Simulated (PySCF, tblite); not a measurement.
# SiH4O4: bond homolysis

Aim: compute the bond homolysis of SiH4O4 (`O[Si](O)(O)O`).

Programs: tblite 0.8.0 and PySCF 2.14.0, with routines of our own; each step states its level. All values are computed. Atoms count from 0.

## (1) The starting structure

9 atoms, charge 0, multiplicity 1; geometry from: start built from the parent or by distance geometry.

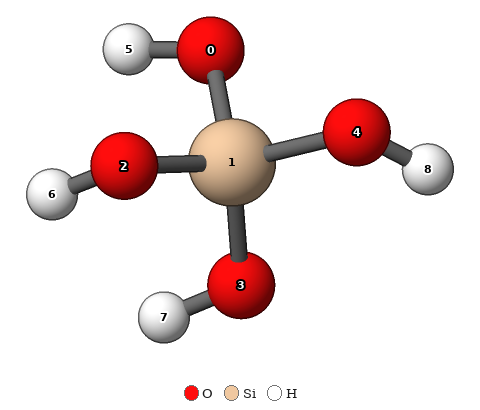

The starting geometry (oxygen red, silicon light orange, hydrogen white).

## (2) Optimising the geometry with GFN2-xTB

Job settings and geometry (Å):

```
{"job": {"kind": "relax", "xc": "GFN2-xTB", "basis": "xTB"}, "charge": 0, "multiplicity": 1}
O      0.343900     1.278600    -1.010800
Si     0.236200    -0.010700     0.084100
O     -0.613600     0.465400     1.491200
O     -0.476100    -1.306200    -0.747300
O      1.835200    -0.343600     0.645400
H     -0.554400     1.709100    -1.177200
H     -1.585100     0.542400     1.214400
H     -1.452000    -1.249300    -0.708800
H      2.293000    -1.073700     0.158600
```

On the command line:

```bash
OMP_NUM_THREADS=1 python redox_run.py task.json out
```

One launch serves the whole session: the jobs run in the order shown.

Log:

```text
step      E/eV     max force
  0    -549.25842    3.062
  1    -549.68501    1.876
  2    -549.87309    1.280
  3    -549.90469    0.485
  4    -549.91450    0.331
  5    -549.92602    0.417
  6    -549.94277    0.455
  7    -549.95223    0.299
  8    -549.95839    0.241
  9    -549.96685    0.279
 10    -549.97706    0.432
 11    -549.98484    0.341
 12    -549.98919    0.174
 13    -549.99175    0.176
 14    -549.99395    0.200
 15    -549.99571    0.168
 16    -549.99629    0.062
 17    -549.99642    0.029
 18    -549.99650    0.032
 19    -549.99668    0.071
 20    -549.99699    0.109
 21    -549.99738    0.108
 22    -549.99767    0.063
 23    -549.99783    0.046
 24    -549.99799    0.063
 25    -549.99825    0.077
 26    -549.99863    0.098
 27    -549.99900    0.073
 28    -549.99929    0.059
 29    -549.99962    0.087
 30    -550.00022    0.125
 31    -550.00131    0.215
 32    -550.00286    0.260
 33    -550.00520    0.204
 34    -550.00381    0.417
 35    -550.00682    0.487
 36    -550.00818    0.139
 37    -550.00931    0.072
 38    -550.00870    0.574
 39    -550.01149    0.124
 40    -550.01293    0.125
 41    -549.93873    2.153
 42    -550.01585    0.102
 43    -550.01741    0.107
 44    -549.95019    1.943
 45    -550.01930    0.130
 46    -550.02107    0.116
 47    -549.86745    2.734
 48    -550.02251    0.111
 49    -550.02377    0.125
 50    -549.98334    1.868
 51    -550.02550    0.207
 52    -550.02654    0.289
 53    -550.02715    0.629
 54    -550.02759    0.453
 55    -550.02766    0.470
 56    -550.02778    0.482
 57    -550.02782    0.467
 58    -550.02785    0.443
 59    -550.02787    0.434
 60    -550.02789    0.432
 61    -550.02790    0.443
 62    -550.02790    0.451
 63    -550.02790    0.445
 64    -550.02790    0.448
 65    -550.02790    0.445
 66    -550.02790    0.446
 67    -550.02790    0.444
 68    -550.02790    0.442
 69    -550.02790    0.439
 70    -550.02790    0.434
 71    -550.02791    0.426
 72    -550.02792    0.413
 73    -550.02795    0.393
 74    -550.02803    0.367
 75    -550.02818    0.342
 76    -550.02842    0.340
 77    -550.02868    0.375
 78    -550.02884    0.408
 79    -550.02899    0.431
 80    -550.02928    0.434
 81    -550.02949    0.424
 82    -550.03096    0.357
 83    -550.03352    0.296
 84    -549.89186    2.475
 85    -550.03513    0.379
 86    -550.03648    0.325
 87    -549.95062    2.621
 88    -550.03877    0.229
 89    -550.04044    0.312
 90    -549.93166    2.005
 91    -550.04230    0.348
 92    -550.04388    0.349
 93    -549.90540    2.652
 94    -550.04590    0.359
 95    -550.04773    0.368
 96    -549.93572    2.559
 97    -550.05044    0.360
 98    -550.05281    0.381
 99    -549.92620    2.646
100    -550.05587    0.394
101    -550.05844    0.399
102    -549.93642    2.688
103    -550.06202    0.377
104    -550.06483    0.408
105    -549.96706    2.329
106    -550.06886    0.408
107    -550.07177    0.418
108    -550.05280    1.573
109    -550.07745    0.447
110    -550.08027    0.406
111    -550.07960    0.887
112    -550.08575    0.405
113    -550.08787    0.382
114    -550.09589    0.383
115    -550.09987    0.401
116    -550.10269    0.268
117    -550.10007    0.602
118    -550.10707    0.218
119    -550.11002    0.228
120    -549.94265    2.918
121    -550.11554    0.302
122    -550.12018    0.274
123    -550.10776    1.811
124    -550.13522    0.287
125    -550.14415    0.269
126    -550.09394    2.173
127    -550.15272    0.246
128    -550.15767    0.254
129    -550.15487    1.388
130    -550.16881    0.320
131    -550.17295    0.375
132    -550.17908    0.951
133    -550.18852    0.357
134    -550.19330    0.203
135    -550.19976    0.613
136    -550.20463    0.162
137    -550.20725    0.193
138    -550.21022    0.439
139    -550.21319    0.187
140    -550.21478    0.156
141    -550.21637    0.128
142    -550.21690    0.112
143    -550.21777    0.105
144    -550.21864    0.125
145    -550.21984    0.110
146    -550.22120    0.136
147    -550.22352    0.165
148    -550.22475    0.332
149    -550.22619    0.143
150    -550.22761    0.083
151    -550.22865    0.222
152    -550.22985    0.213
153    -550.23152    0.388
154    -550.23499    0.211
155    -550.23796    0.349
156    -550.24095    0.530
157    -550.24662    0.431
158    -550.24382    0.422
159    -550.25244    0.174
160    -550.25418    0.390
161    -550.25709    0.236
162    -550.26232    0.134
163    -550.26687    0.300
164    -550.26980    0.110
165    -550.27261    0.173
166    -550.27521    0.160
167    -550.27670    0.185
168    -550.27830    0.136
169    -550.27964    0.156
170    -550.28132    0.135
171    -550.28290    0.172
172    -550.28587    0.189
173    -550.28868    0.129
174    -550.29140    0.134
175    -550.29342    0.126
176    -550.29464    0.249
177    -550.29507    0.120
178    -550.29659    0.129
179    -550.29767    0.220
180    -550.29890    0.151
181    -550.29942    0.134
182    -550.29994    0.065
183    -550.30074    0.081
184    -550.30140    0.116
185    -550.30207    0.134
186    -550.30269    0.106
187    -550.30302    0.087
188    -550.30322    0.048
189    -550.30343    0.026
190    -550.30354    0.028
191    -550.30359    0.021
192    -550.30363    0.027
193    -550.30370    0.044
194    -550.30377    0.041
195    -550.30385    0.037
196    -550.30391    0.027
197    -550.30393    0.012
198    -550.30395    0.008
```

Step by step: (not every step is listed) (the energy doesn't fall at every step)

```
step  energy from step 0 (eV)  largest force (eV/Å)
   0                   0.0000                3.0624
   1                  -0.4266                1.8758
   2                  -0.6147                1.2796
   3                  -0.6463                0.4846
   4                  -0.6561                0.3314
   5                  -0.6676                0.4171
   6                  -0.6843                0.4552
   7                  -0.6938                0.2992
   8                  -0.7000                0.2409
  26                  -0.7402                0.0984
  44                  -0.6918                1.9428
  62                  -0.7695                0.4510
  80                  -0.7709                0.4343
  98                  -0.7944                0.3811
 116                  -0.8443                0.2683
 134                  -0.9349                0.2032
 152                  -0.9714                0.2132
 170                  -1.0229                0.1354
 188                  -1.0448                0.0484
 193                  -1.0453                0.0439
 194                  -1.0453                0.0413
 195                  -1.0454                0.0365
 196                  -1.0455                0.0272
 197                  -1.0455                0.0117
 198                  -1.0455                0.0077
```

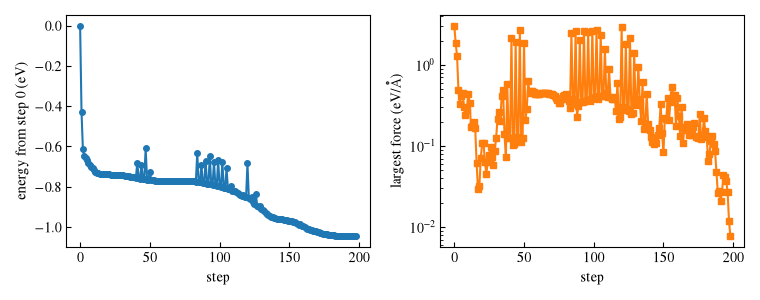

Energy and force, step by step.

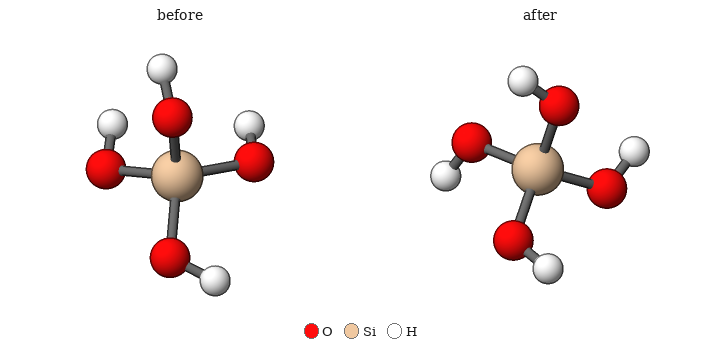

The geometry before (left) and after (right).

Close pairs (by a distance rule), those that changed most:

```
  bond  before (Å)  after (Å)  change (Å)
Si1–O4       1.727      1.625      -0.102
Si1–O2       1.711      1.625      -0.087
Si1–O3       1.696      1.625      -0.072
O0–Si1       1.695      1.625      -0.070
 O2–H6       1.013      0.952      -0.061
 O0–H5       1.010      0.952      -0.058
 O4–H8       0.990      0.952      -0.037
 O3–H7       0.978      0.952      -0.026
```

The end geometry stands in the next job.

## (3) Infrared spectrum with GFN2-xTB

Job settings and geometry (Å):

```
{"job": {"kind": "ir", "xc": "GFN2-xTB", "basis": "xTB"}, "charge": 0, "multiplicity": 1}
O     -0.143320     0.849463    -1.383156
Si     0.002036     0.000554    -0.005500
O     -1.011664     0.678303     1.068025
O     -0.313866    -1.548645    -0.378725
O      1.478805     0.023545     0.671553
H     -0.177923     1.799710    -1.328859
H     -0.923589     0.442587     1.986616
H     -1.051905    -1.737661    -0.950238
H      2.168550    -0.495868     0.269924
```

Log:

```text
mode    cm-1     km/mol
  1     202.8      0.36
  2     209.6    108.90
  3     243.9     70.38
  4     244.4     72.16
  5     307.9      0.31
  6     311.6     28.83
  7     311.8     38.58
  8     312.1     33.08
  9     349.6    352.28
 10     776.6      0.00
 11     848.3    227.15
 12     849.1    227.91
 13     851.8      4.70
 14     854.2    208.92
 15     923.6    179.20
 16     971.8    503.37
 17     972.4    503.35
 18    3700.3     44.96
 19    3700.9     39.17
 20    3702.0     25.46
 21    3704.1      6.01
ZPE 145.639  H(298)-E 167.520  G(298)-E 67.930 kJ/mol  S 334.02 J/(mol K)
```

Which atoms move in the most intense modes:

```
cm⁻¹  km/mol                               atoms
 210   108.9  O4 15 %, O0 15 %, O2 15 %, O3 15 %
 350   352.3  O0 13 %, O4 13 %, O2 12 %, O3 12 %
 848   227.2                    H7 43 %, H6 28 %
 849   227.9                    H8 40 %, H5 31 %
 854   208.9           H5 22 %, H8 20 %, H6 15 %
 924   179.2                            Si1 40 %
 972   503.4          Si1 45 %, O4 18 %, O0 18 %
 972   503.4          Si1 45 %, O3 18 %, O2 18 %
```

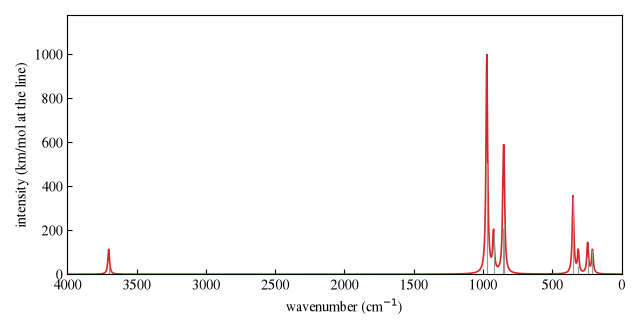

The infrared spectrum from these modes, unscaled. Lines are broadened to a width of 14 cm⁻¹ (Lorentzian).

## (4) Relaxing the molecule at PBE0-D3(BJ)/def2-SVP

Settings changed since step 3:

```diff
@@ -1,2 +1,2 @@
-{"job": {"kind": "ir", "xc": "GFN2-xTB", "basis": "xTB"}, "charge": 0, "multiplicity": 1}
+{"job": {"xc": "PBE0", "basis": "def2-SVP", "d3": "d3bj", "grid": 1, "kind": "geom"}, "charge": 0, "multiplicity": 1}
 O     -0.143320     0.849463    -1.383156
```

Log:

```text
step   0  E = -592.22502969  max force = 0.014782
step   1  E = -592.22690390  max force = 0.001041
step   2  E = -592.22700934  max force = 0.000498
step   3  E = -592.22708582  max force = 0.000460
step   4  E = -592.22709434  max force = 0.000190
optimisation converged
```

Run time: 13 s. Hardware: 1 thread of Arm Neoverse V2, shared host.

Relaxation path:

```
step  energy from step 0 (eV)  largest force component (eV/Å)
   0                   0.0000                          0.7601
   1                  -0.0510                          0.0535
   2                  -0.0539                          0.0256
   3                  -0.0560                          0.0237
   4                  -0.0562                          0.0098
```

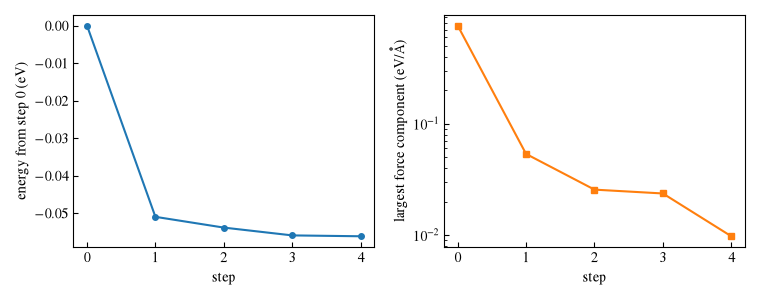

Energy and largest force along the relaxation.

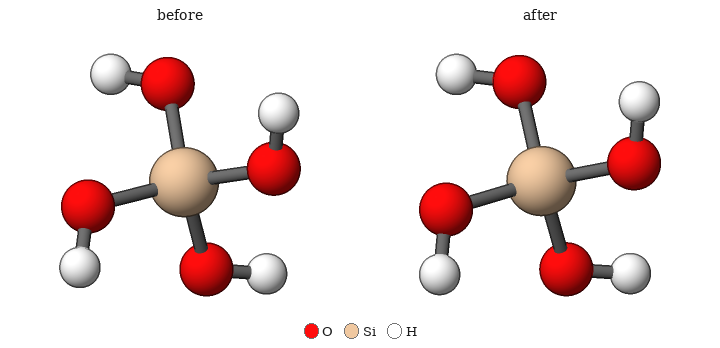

Before and after, at one scale.

Distances of close pairs at the start and the end, largest changes first:

```
  bond  before (Å)  after (Å)  change (Å)
Si1–O2       1.625      1.648      +0.024
Si1–O4       1.625      1.648      +0.023
Si1–O3       1.625      1.648      +0.023
O0–Si1       1.625      1.648      +0.023
 O4–H8       0.952      0.962      +0.009
 O3–H7       0.952      0.962      +0.009
 O2–H6       0.952      0.962      +0.009
 O0–H5       0.952      0.962      +0.009
```

The next job starts from the end point, and lists it.

```
                         at the end point                value
  point group (found at 0.08 Å tolerance)                   S4
rotational constants (GHz, main isotopes)  4.085, 4.083, 3.607
                        dipole moment (D)                 0.01
```

## (5) Harmonic vibrations (SiH4O4): PBE0-D3(BJ)/def2-SVP

Job settings and geometry (Å):

```
{"job": {"xc": "PBE0", "basis": "def2-SVP", "d3": "d3bj", "grid": 2, "kind": "hessian"}, "charge": 0, "multiplicity": 1}
O     -0.127492     0.917604    -1.369681
Si     0.003693     0.001578    -0.006125
O     -1.004454     0.683115     1.105404
O     -0.345342    -1.544347    -0.457424
O      1.493308    -0.050949     0.697029
H     -0.294604     1.851797    -1.215261
H     -0.784949     0.488924     2.021225
H     -0.997131    -1.623612    -1.159881
H      2.089272    -0.710625     0.330593
```

Log:

```text
coarse grid: 8448 points
cycle   1  E = -591.8608876859  dE =  7.437e-01  |g| = 1.217e+00  |ddm| = 3.080e+00
cycle   2  E = -591.6736181999  dE =  1.873e-01  |g| = 1.578e+00  |ddm| = 1.850e+00
cycle   3  E = -592.1307854530  dE = -4.572e-01  |g| = 4.659e-02  |ddm| = 1.101e+00
cycle   4  E = -592.1312035896  dE = -4.181e-04  |g| = 1.139e-02  |ddm| = 5.113e-02
cycle   5  E = -592.1312315383  dE = -2.795e-05  |g| = 2.164e-03  |ddm| = 1.509e-02
cycle   6  E = -592.1312324466  dE = -9.084e-07  |g| = 1.798e-04  |ddm| = 2.303e-03
final grid: 78248 points
cycle   7  E = -592.2271126622  dE = -2.240e-05  |g| = 6.920e-03  |ddm| = 1.605e-02
cycle   8  E = -592.2271066030  dE =  6.059e-06  |g| = 9.074e-03  |ddm| = 1.061e-02
cycle   9  E = -592.2271214282  dE = -1.483e-05  |g| = 6.604e-05  |ddm| = 5.900e-03
cycle  10  E = -592.2271214295  dE = -1.310e-09  |g| = 3.633e-05  |ddm| = 1.229e-04
cycle  11  E = -592.2271214298  dE = -2.874e-10  |g| = 1.097e-05  |ddm| = 4.965e-05
cycle  12  E = -592.2271214298  dE = -1.728e-11  |g| = 6.708e-06  |ddm| = 1.167e-05
converged SCF energy = -592.2271214298

mode    cm-1
  1     191.3
  2     196.7
  3     272.5
  4     272.9
  5     281.0
  6     351.6
  7     362.7
  8     363.2
  9     408.8
 10     773.0
 11     817.4
 12     829.3
 13     834.3
 14     834.4
 15     946.9
 16    1015.0
 17    1015.1
 18    3937.8
 19    3937.9
 20    3939.0
 21    3941.7
ZPE 152.658  H(298)-E 173.953  G(298)-E 75.415 kJ/mol  S 330.50 J/(mol K)
```

Run time: 96 s. Hardware: 1 thread of Arm Neoverse V2, shared host; peak memory 1.4 GiB.

Zero-point energy 152.66 kJ/mol (xTB gave 145.64).

## (6) Single point (SiH4O4): M06-2X/def2-TZVP

Geometry: PBE0-D3(BJ)/def2-SVP.

Settings changed since step 5:

```diff
@@ -1,2 +1,2 @@
-{"job": {"xc": "PBE0", "basis": "def2-SVP", "d3": "d3bj", "grid": 2, "kind": "hessian"}, "charge": 0, "multiplicity": 1}
+{"job": {"kind": "sp", "xc": "M06-2X", "basis": "def2-TZVP", "grid": 3}, "charge": 0, "multiplicity": 1}
 O     -0.127492     0.917604    -1.369681
```

Log:

```text
coarse grid: 37024 points
cycle   1  E = -592.8409942492  dE =  6.748e-01  |g| = 1.079e+00  |ddm| = 2.361e+00
cycle   2  E = -592.8110286745  dE =  2.997e-02  |g| = 1.206e+00  |ddm| = 1.064e+00
cycle   3  E = -593.0428580309  dE = -2.318e-01  |g| = 4.368e-02  |ddm| = 5.655e-01
cycle   4  E = -593.0432034511  dE = -3.454e-04  |g| = 7.525e-03  |ddm| = 3.031e-02
cycle   5  E = -593.0432186921  dE = -1.524e-05  |g| = 2.257e-03  |ddm| = 9.435e-03
cycle   6  E = -593.0432198700  dE = -1.178e-06  |g| = 6.231e-04  |ddm| = 2.904e-03
final grid: 114744 points
cycle   7  E = -593.0435413692  dE = -5.667e-06  |g| = 1.700e-03  |ddm| = 8.110e-03
cycle   8  E = -593.0435413774  dE = -8.191e-09  |g| = 1.729e-03  |ddm| = 1.602e-03
cycle   9  E = -593.0435418276  dE = -4.502e-07  |g| = 1.739e-04  |ddm| = 7.643e-04
cycle  10  E = -593.0435418324  dE = -4.874e-09  |g| = 5.292e-05  |ddm| = 1.207e-04
converged SCF energy = -593.0435418324
```

Run time: 14 s. Hardware: 1 thread of Arm Neoverse V2, shared host; peak memory 0.86 GiB.

## (7) Geometry optimisation with GFN2-xTB

This step treats SiH₃O₄ radical, labelled `[O][Si](O)(O)O` (the label fixes atoms and charge, not where charge and spin sit).

Job settings and geometry (Å):

```
{"job": {"kind": "relax", "xc": "GFN2-xTB", "basis": "xTB"}, "charge": 0, "multiplicity": 2}
O     -0.111200     0.911500    -1.375000
Si    -0.007000     0.010200    -0.029100
O     -0.987000     0.675500     1.108600
O     -0.347800    -1.529700    -0.478000
O      1.490100    -0.054800     0.708400
H     -0.795900     0.487200     2.012400
H     -0.996700    -1.617800    -1.170900
H      2.100700    -0.701600     0.335600
```

Log:

```text
step      E/eV     max force
  0    -532.95105    1.353
  1    -533.00676    0.615
  2    -533.02497    0.364
  3    -533.02940    0.291
  4    -533.03741    0.262
  5    -533.04489    0.358
  6    -533.05480    0.341
  7    -533.06143    0.305
  8    -533.06693    0.247
  9    -533.07519    0.421
 10    -533.08360    0.503
 11    -533.09280    0.445
 12    -533.10055    0.287
 13    -533.10469    0.154
 14    -533.10585    0.152
 15    -533.10708    0.190
 16    -533.10883    0.176
 17    -533.11077    0.118
 18    -533.11155    0.097
 19    -533.11284    0.137
 20    -533.11473    0.176
 21    -533.11695    0.159
 22    -533.11834    0.096
 23    -533.11890    0.074
 24    -533.11934    0.088
 25    -533.12000    0.129
 26    -533.12085    0.111
 27    -533.12145    0.090
 28    -533.12171    0.045
 29    -533.12184    0.038
 30    -533.12197    0.038
 31    -533.12215    0.037
 32    -533.12234    0.039
 33    -533.12247    0.030
 34    -533.12254    0.020
 35    -533.12257    0.014
 36    -533.12259    0.014
 37    -533.12261    0.019
 38    -533.12263    0.010
```

Relaxation path: (not every step is listed)

```
step  energy from step 0 (eV)  largest force (eV/Å)
   0                   0.0000                1.3530
   1                  -0.0557                0.6147
   2                  -0.0739                0.3641
   3                  -0.0784                0.2910
   4                  -0.0864                0.2619
   5                  -0.0938                0.3576
   6                  -0.1037                0.3408
   7                  -0.1104                0.3053
   8                  -0.1159                0.2475
  10                  -0.1326                0.5025
  12                  -0.1495                0.2874
  14                  -0.1548                0.1523
  16                  -0.1578                0.1765
  18                  -0.1605                0.0968
  20                  -0.1637                0.1757
  22                  -0.1673                0.0957
  24                  -0.1683                0.0879
  26                  -0.1698                0.1114
  28                  -0.1707                0.0447
  30                  -0.1709                0.0383
  32                  -0.1713                0.0389
  33                  -0.1714                0.0296
  34                  -0.1715                0.0200
  35                  -0.1715                0.0136
  36                  -0.1715                0.0136
  37                  -0.1716                0.0188
  38                  -0.1716                0.0097
```

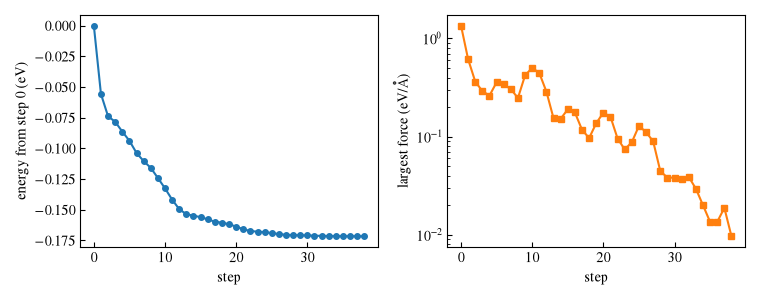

Energy and largest force along the relaxation.

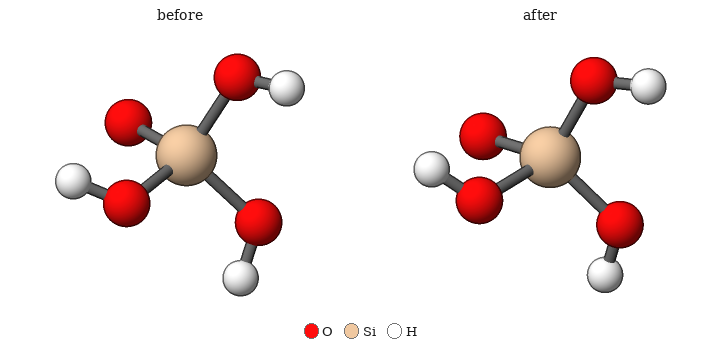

Before and after, at one scale.

Distances of close pairs at the start and the end, largest changes first:

```
  bond  before (Å)  after (Å)  change (Å)
Si1–O4       1.670      1.617      -0.053
O0–Si1       1.623      1.583      -0.041
Si1–O3       1.640      1.676      +0.037
Si1–O2       1.642      1.612      -0.031
 O4–H7       0.964      0.953      -0.011
 O2–H5       0.943      0.953      +0.011
 O3–H6       0.953      0.956      +0.002
```

The next job starts from the end point, and lists it.

## (8) Infrared spectrum with GFN2-xTB

Job settings and geometry (Å):

```
{"job": {"kind": "ir", "xc": "GFN2-xTB", "basis": "xTB"}, "charge": 0, "multiplicity": 2}
O     -0.028359     0.671342    -1.412652
Si     0.048921     0.022954     0.029003
O     -1.018685     0.558459     1.111192
O     -0.379590    -1.468658    -0.604859
O      1.460267    -0.157862     0.796482
H     -0.790684     0.539918     2.036730
H     -1.161245    -1.506924    -1.153538
H      2.214394    -0.478718     0.309652
```

Log:

```text
mode    cm-1     km/mol
  1     161.6     55.08
  2     228.5     31.61
  3     237.3     20.02
  4     278.2     54.41
  5     294.6     35.94
  6     300.5      3.04
  7     318.8    135.10
  8     342.5    238.24
  9     701.8     62.37
 10     813.5    195.31
 11     826.2     46.67
 12     840.2     74.48
 13     861.8    266.12
 14     975.3    333.96
 15    1086.8    331.25
 16    3646.7     71.98
 17    3681.8     49.73
 18    3686.1     31.85
ZPE 115.334  H(298)-E 136.175  G(298)-E 34.836 kJ/mol  S 339.89 J/(mol K)
```

The strongest bands and the atoms that carry them (share of the mass-weighted mode):

```
cm⁻¹  km/mol                               atoms
 319   135.1  H6 31 %, O3 21 %, H7 12 %, O2 11 %
 342   238.2                    H7 59 %, O4 22 %
 814   195.3                    H6 69 %, O4 15 %
 840    74.5  H5 44 %, H7 29 %, O2 11 %, O0 10 %
 862   266.1           H7 52 %, H5 19 %, O4 14 %
 975   334.0          Si1 45 %, O2 27 %, O4 19 %
1087   331.2                   Si1 49 %, O0 37 %
3647    72.0                             H6 94 %
```

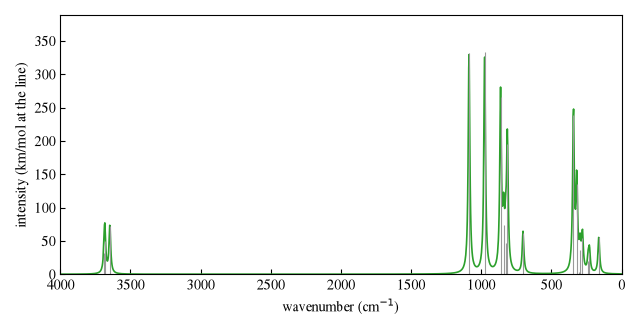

The infrared spectrum from these modes, unscaled. Lines are broadened to a width of 14 cm⁻¹ (Lorentzian).

(Part 1 of 3 ends here.)
